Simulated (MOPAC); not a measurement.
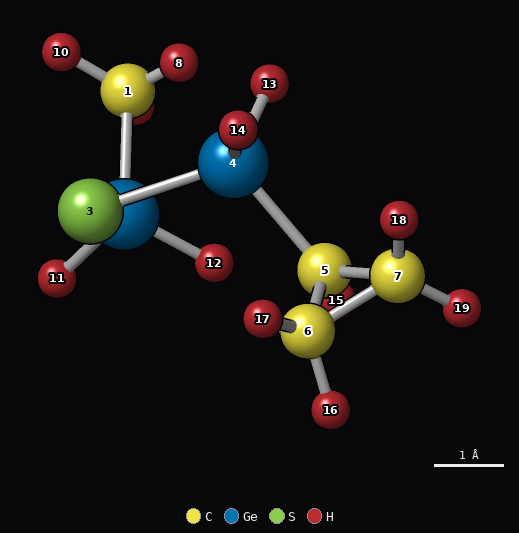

The structure as given in the input (ball-and-stick view, seen at a tilt; atoms are numbered from 1 in the order of the input). Sticks mark near contacts. Bond lengths as drawn: C–C 1.52 to 1.55 Å, C–Ge 2.02 to 2.05 Å, C–H 0.95 to 1.22 Å, Ge–H 1.53 to 1.60 Å and Ge–S 2.13 to 2.23 Å.

## Geometry relaxation, with input and output: C₄H₁₂Ge₂S (part 1 of 2)

The run: geometry relaxation of C₄H₁₂Ge₂S. Method and program: PM7, closed shell, dispersion built in, COSMO solvent dmso (MOPAC 23.2.5).

The atoms were displaced at random from an optimised geometry.

## Input file (job.mop)
```
PM7 CYCLES=300 CHARGE=0 EPS=46.8 GNORM=0.01 BFGS AUX(PRECISION=9) THREADS=1
C4H12Ge2S
[CH3][GeH2][S][GeH2][CH]1CC1
C      3.500748     0.174342     0.291939
Ge     2.060671    -0.475809    -0.960558
S      0.798276     1.045273    -1.761767
Ge    -0.261998     1.125068     0.201148
C     -1.507600    -0.492023     0.411499
C     -2.670639    -0.253454    -0.541311
C     -2.913581    -0.175386     0.972773
H      2.996955     0.477942     1.032720
H      4.178214    -0.726700     0.490569
H      4.086193     1.011381    -0.203814
H      2.752601    -1.334428    -2.087462
H      1.360523    -1.632282    -0.232112
H      0.607469     1.212823     1.453270
H     -1.215331     2.413082     0.206580
H     -1.060726    -1.469837     0.510184
H     -3.158839    -1.321793    -0.868153
H     -2.904504     0.638910    -1.145992
H     -3.072059     0.818463     1.306268
H     -3.229984    -1.125917     1.556473
```

Hardware: 1 thread of Arm Neoverse N1, 16 GiB of memory available, shared host.

Command:
```bash
mopac job.mop
```

## The program's output
```
MOPAC v23.2.5
PM7 CALCULATION RESULTS

 *  PM7        - The PM7 Hamiltonian to be used
 *
 *
 *
 *                 CHARGE ON SYSTEM = 0
 *
 *
 *
 *  EPS=46.8   - USE COSMO IMPLICIT SOLVATION MODEL
 *  BFGS       - USE THE BFGS GEOMETRY OPTIMIZER
 *  THREADS=1  - MULTI-THREADING NOT USED
 *  CYCLES=    - DO A MAXIMUM OF 300 STEPS
 *  GNORM      - EXIT WHEN GRADIENT NORM DROPS BELOW 0.010
 *  AUX        - OUTPUT AUXILIARY INFORMATION
PM7 CYCLES=300 CHARGE=0 EPS=46.8 GNORM=0.01 BFGS AUX(PRECISION=9) THREADS=1
 C4H12Ge2S
 [CH3][GeH2][S][GeH2][CH]1CC1
   ATOM   CHEMICAL          X               Y               Z
  NUMBER   SYMBOL      (ANGSTROMS)     (ANGSTROMS)     (ANGSTROMS)

     1       C          3.50074800  *   0.17434200  *   0.29193900  *
     2      Ge          2.06067100  *  -0.47580900  *  -0.96055800  *
     3       S          0.79827600  *   1.04527300  *  -1.76176700  *
     4      Ge         -0.26199800  *   1.12506800  *   0.20114800  *
     5       C         -1.50760000  *  -0.49202300  *   0.41149900  *
     6       C         -2.67063900  *  -0.25345400  *  -0.54131100  *
     7       C         -2.91358100  *  -0.17538600  *   0.97277300  *
     8       H          2.99695500  *   0.47794200  *   1.03272000  *
     9       H          4.17821400  *  -0.72670000  *   0.49056900  *
    10       H          4.08619300  *   1.01138100  *  -0.20381400  *
    11       H          2.75260100  *  -1.33442800  *  -2.08746200  *
    12       H          1.36052300  *  -1.63228200  *  -0.23211200  *
    13       H          0.60746900  *   1.21282300  *   1.45327000  *
    14       H         -1.21533100  *   2.41308200  *   0.20658000  *
    15       H         -1.06072600  *  -1.46983700  *   0.51018400  *
    16       H         -3.15883900  *  -1.32179300  *  -0.86815300  *
    17       H         -2.90450400  *   0.63891000  *  -1.14599200  *
    18       H         -3.07205900  *   0.81846300  *   1.30626800  *
    19       H         -3.22998400  *  -1.12591700  *   1.55647300  *

          CARTESIAN COORDINATES

    NO.       ATOM           X           Y           Z

     1         C          3.5007      0.1743      0.2919
     2        Ge          2.0607     -0.4758     -0.9606
     3         S          0.7983      1.0453     -1.7618
     4        Ge         -0.2620      1.1251      0.2011
     5         C         -1.5076     -0.4920      0.4115
     6         C         -2.6706     -0.2535     -0.5413
     7         C         -2.9136     -0.1754      0.9728
     8         H          2.9970      0.4779      1.0327
     9         H          4.1782     -0.7267      0.4906
    10         H          4.0862      1.0114     -0.2038
    11         H          2.7526     -1.3344     -2.0875
    12         H          1.3605     -1.6323     -0.2321
    13         H          0.6075      1.2128      1.4533
    14         H         -1.2153      2.4131      0.2066
    15         H         -1.0607     -1.4698      0.5102
    16         H         -3.1588     -1.3218     -0.8682
    17         H         -2.9045      0.6389     -1.1460
    18         H         -3.0721      0.8185      1.3063
    19         H         -3.2300     -1.1259      1.5565

           Empirical Formula: C4 H12 Ge2 S  =    19 atoms

      MOLECULAR POINT GROUP   :   C1

      RHF CALCULATION, NO. OF DOUBLY OCCUPIED LEVELS = 21

          Geometry optimization using BFGS
 CYCLE:     1 TIME:   0.039 TIME LEFT:  2.00D  GRAD.:    90.706 HEAT:  21.19907
 CYCLE:     2 TIME:   0.016 TIME LEFT:  2.00D  GRAD.:    78.521 HEAT:  18.84806
 CYCLE:     3 TIME:   0.031 TIME LEFT:  2.00D  GRAD.:    62.866 HEAT:  16.49485
 CYCLE:     4 TIME:   0.023 TIME LEFT:  2.00D  GRAD.:    50.689 HEAT:  15.37507
 CYCLE:     5 TIME:   0.016 TIME LEFT:  2.00D  GRAD.:    20.768 HEAT:  14.22105
 CYCLE:     6 TIME:   0.031 TIME LEFT:  2.00D  GRAD.:    14.818 HEAT:  13.95280
 CYCLE:     7 TIME:   0.016 TIME LEFT:  2.00D  GRAD.:    20.277 HEAT:  13.69765
 CYCLE:     8 TIME:   0.023 TIME LEFT:  2.00D  GRAD.:    14.247 HEAT:  13.41252
 CYCLE:     9 TIME:   0.023 TIME LEFT:  2.00D  GRAD.:    13.482 HEAT:  13.17059
 CYCLE:    10 TIME:   0.016 TIME LEFT:  2.00D  GRAD.:    11.005 HEAT:  12.95893
 CYCLE:    11 TIME:   0.023 TIME LEFT:  2.00D  GRAD.:     7.493 HEAT:  12.75812
 CYCLE:    12 TIME:   0.016 TIME LEFT:  2.00D  GRAD.:     6.961 HEAT:  12.66772
 CYCLE:    13 TIME:   0.039 TIME LEFT:  2.00D  GRAD.:     7.400 HEAT:  12.49517
 CYCLE:    14 TIME:   0.023 TIME LEFT:  2.00D  GRAD.:     4.674 HEAT:  12.42804
 CYCLE:    15 TIME:   0.016 TIME LEFT:  2.00D  GRAD.:     5.400 HEAT:  12.37452
 CYCLE:    16 TIME:   0.023 TIME LEFT:  2.00D  GRAD.:     4.749 HEAT:  12.34990
 CYCLE:    17 TIME:   0.023 TIME LEFT:  2.00D  GRAD.:     3.076 HEAT:  12.32525
 CYCLE:    18 TIME:   0.016 TIME LEFT:  2.00D  GRAD.:     2.664 HEAT:  12.28277
 CYCLE:    19 TIME:   0.023 TIME LEFT:  2.00D  GRAD.:     2.909 HEAT:  12.25612
 CYCLE:    20 TIME:   0.023 TIME LEFT:  2.00D  GRAD.:     2.857 HEAT:  12.25016

                    NO POINT LOWER IN ENERGY THAN THE STARTING POINT
                    COULD BE FOUND IN THE LINE MINIMIZATION
 CYCLE:    21 TIME:   0.133 TIME LEFT:  2.00D  GRAD.:     2.873 HEAT:  12.25016

                    NO POINT LOWER IN ENERGY THAN THE STARTING POINT
                    COULD BE FOUND IN THE LINE MINIMIZATION

                    SINCE COS WAS JUST RESET,THE SEARCH IS BEING ENDED

 -------------------------------------------------------------------------------
 PM7 CYCLES=300 CHARGE=0 EPS=46.8 GNORM=0.01 BFGS AUX(PRECISION=9) THREADS=1
 C4H12Ge2S
 [CH3][GeH2][S][GeH2][CH]1CC1

     THE LINE MINIMIZATION FAILED TWICE IN A ROW.   TAKE CARE!
     SCF FIELD WAS ACHIEVED

                              PM7 CALCULATION

          FINAL HEAT OF FORMATION =         12.25014 KCAL/MOL =      51.25458 KJ/MOL
          VAN DER WAALS AREA      =        195.91 SQUARE ANGSTROMS

          DIELECTRIC ENERGY       =         -0.46925 EV
          COSMO AREA              =        195.91 SQUARE ANGSTROMS
          COSMO VOLUME            =        209.12 CUBIC ANGSTROMS

          GRADIENT NORM           =          2.86442          =       0.65714 PER ATOM
          IONIZATION POTENTIAL    =          9.544395 EV
          HOMO LUMO ENERGIES (EV) =         -9.544 -2.029
          NO. OF FILLED LEVELS    =         21
          MOLECULAR WEIGHT        =        237.3788         POINT GROUP:  C1

          MOLECULAR DIMENSIONS (Angstroms)

            Atom       Atom       Distance
            H    19    H    10     7.80884
            H    14    H    11     4.82137
            H     9    H    17     4.04338

          SCF CALCULATIONS        =         54

          WALL-CLOCK TIME         =      0.766 SECONDS
          COMPUTATION TIME        =      0.728 SECONDS

       FINAL  POINT  AND  DERIVATIVES

   PARAMETER     ATOM    TYPE            VALUE        GRADIENT
      1          1  C    CARTESIAN X     3.494436      0.163360  KCAL/ANGSTROM
      2          1  C    CARTESIAN Y     0.109335     -0.211976  KCAL/ANGSTROM
      3          1  C    CARTESIAN Z     0.231892     -0.529154  KCAL/ANGSTROM
      4          2 Ge    CARTESIAN X     2.189016     -0.991108  KCAL/ANGSTROM
      5          2 Ge    CARTESIAN Y    -0.647072     -0.882552  KCAL/ANGSTROM
      6          2 Ge    CARTESIAN Z    -0.964215      0.412051  KCAL/ANGSTROM
      7          3  S    CARTESIAN X     0.819021     -0.061967  KCAL/ANGSTROM
      8          3  S    CARTESIAN Y     0.978433      0.037076  KCAL/ANGSTROM
      9          3  S    CARTESIAN Z    -1.566228     -0.070939  KCAL/ANGSTROM
     10          4 Ge    CARTESIAN X    -0.394242      0.342026  KCAL/ANGSTROM
     11          4 Ge    CARTESIAN Y     1.198666     -0.036737  KCAL/ANGSTROM
     12          4 Ge    CARTESIAN Z     0.260262      0.521985  KCAL/ANGSTROM
     13          5  C    CARTESIAN X    -1.535231      0.401638  KCAL/ANGSTROM
     14          5  C    CARTESIAN Y    -0.337596      0.450801  KCAL/ANGSTROM
     15          5  C    CARTESIAN Z     0.343716     -0.419941  KCAL/ANGSTROM
     16          6  C    CARTESIAN X    -2.765169     -0.140368  KCAL/ANGSTROM
     17          6  C    CARTESIAN Y    -0.356852     -0.134279  KCAL/ANGSTROM
     18          6  C    CARTESIAN Z    -0.523037     -0.154048  KCAL/ANGSTROM
     19          7  C    CARTESIAN X    -2.894582      0.789709  KCAL/ANGSTROM
     20          7  C    CARTESIAN Y    -0.185941     -0.304041  KCAL/ANGSTROM
     21          7  C    CARTESIAN Z     0.969009     -0.645482  KCAL/ANGSTROM
     22          8  H    CARTESIAN X     3.012423     -0.174615  KCAL/ANGSTROM
     23          8  H    CARTESIAN Y     0.531845      0.780285  KCAL/ANGSTROM
     24          8  H    CARTESIAN Z     1.116305      0.649156  KCAL/ANGSTROM
     25          9  H    CARTESIAN X     4.203141      0.138464  KCAL/ANGSTROM
     26          9  H    CARTESIAN Y    -0.655271      0.237550  KCAL/ANGSTROM
     27          9  H    CARTESIAN Z     0.559706      0.066885  KCAL/ANGSTROM
     28         10  H    CARTESIAN X     4.048675     -0.455377  KCAL/ANGSTROM
     29         10  H    CARTESIAN Y     0.904475      0.139874  KCAL/ANGSTROM
     30         10  H    CARTESIAN Z    -0.266948     -0.324571  KCAL/ANGSTROM
     31         11  H    CARTESIAN X     2.873684     -0.075291  KCAL/ANGSTROM
     32         11  H    CARTESIAN Y    -1.162697      0.183316  KCAL/ANGSTROM
     33         11  H    CARTESIAN Z    -2.228093      0.201016  KCAL/ANGSTROM
     34         12  H    CARTESIAN X     1.447390     -0.140539  KCAL/ANGSTROM
     35         12  H    CARTESIAN Y    -1.792521     -0.131670  KCAL/ANGSTROM
     36         12  H    CARTESIAN Z    -0.283763      0.002923  KCAL/ANGSTROM
     37         13  H    CARTESIAN X     0.472645     -0.196142  KCAL/ANGSTROM
     38         13  H    CARTESIAN Y     1.257569     -0.225042  KCAL/ANGSTROM
     39         13  H    CARTESIAN Z     1.514380     -0.039651  KCAL/ANGSTROM
     40         14  H    CARTESIAN X    -1.212309      0.123372  KCAL/ANGSTROM
     41         14  H    CARTESIAN Y     2.484446      0.423469  KCAL/ANGSTROM
     42         14  H    CARTESIAN Z     0.145452     -0.063446  KCAL/ANGSTROM
     43         15  H    CARTESIAN X    -0.967051     -0.032189  KCAL/ANGSTROM
     44         15  H    CARTESIAN Y    -1.256570     -0.331334  KCAL/ANGSTROM
     45         15  H    CARTESIAN Z     0.495597     -0.079541  KCAL/ANGSTROM
     46         16  H    CARTESIAN X    -3.070601     -0.151548  KCAL/ANGSTROM
     47         16  H    CARTESIAN Y    -1.291250     -0.596066  KCAL/ANGSTROM
     48         16  H    CARTESIAN Z    -0.993367     -0.180918  KCAL/ANGSTROM
     49         17  H    CARTESIAN X    -2.982588      0.453748  KCAL/ANGSTROM
     50         17  H    CARTESIAN Y     0.481025      0.671811  KCAL/ANGSTROM
     51         17  H    CARTESIAN Z    -1.183415      0.389928  KCAL/ANGSTROM
     52         18  H    CARTESIAN X    -3.208572      0.384525  KCAL/ANGSTROM
     53         18  H    CARTESIAN Y     0.771619     -0.096228  KCAL/ANGSTROM
     54         18  H    CARTESIAN Z     1.381658     -0.210484  KCAL/ANGSTROM
     55         19  H    CARTESIAN X    -3.297378     -0.377702  KCAL/ANGSTROM
     56         19  H    CARTESIAN Y    -0.992893      0.025741  KCAL/ANGSTROM
     57         19  H    CARTESIAN Z     1.580594      0.474228  KCAL/ANGSTROM

   ATOM   CHEMICAL          X               Y               Z
  NUMBER   SYMBOL      (ANGSTROMS)     (ANGSTROMS)     (ANGSTROMS)

     1       C          3.49443578  *   0.10933546  *   0.23189164  *
     2      Ge          2.18901622  *  -0.64707158  *  -0.96421522  *
     3       S          0.81902144  *   0.97843323  *  -1.56622830  *
     4      Ge         -0.39424196  *   1.19866564  *   0.26026198  *
     5       C         -1.53523080  *  -0.33759576  *   0.34371644  *
     6       C         -2.76516894  *  -0.35685216  *  -0.52303715  *
     7       C         -2.89458243  *  -0.18594099  *   0.96900854  *
     8       H          3.01242269  *   0.53184466  *   1.11630454  *
     9       H          4.20314087  *  -0.65527131  *   0.55970617  *
    10       H          4.04867547  *   0.90447506  *  -0.26694798  *
    11       H          2.87368417  *  -1.16269699  *  -2.22809317  *
    12       H          1.44739011  *  -1.79252129  *  -0.28376254  *
    13       H          0.47264493  *   1.25756889  *   1.51437955  *
    14       H         -1.21230866  *   2.48444568  *   0.14545154  *
    15       H         -0.96705143  *  -1.25657043  *   0.49559718  *
    16       H         -3.07060100  *  -1.29125033  *  -0.99336700  *
    17       H         -2.98258786  *   0.48102547  *  -1.18341475  *
    18       H         -3.20857183  *   0.77161890  *   1.38165820  *
    19       H         -3.29737806  *  -0.99289285  *   1.58059421  *

                             CARTESIAN COORDINATES
```
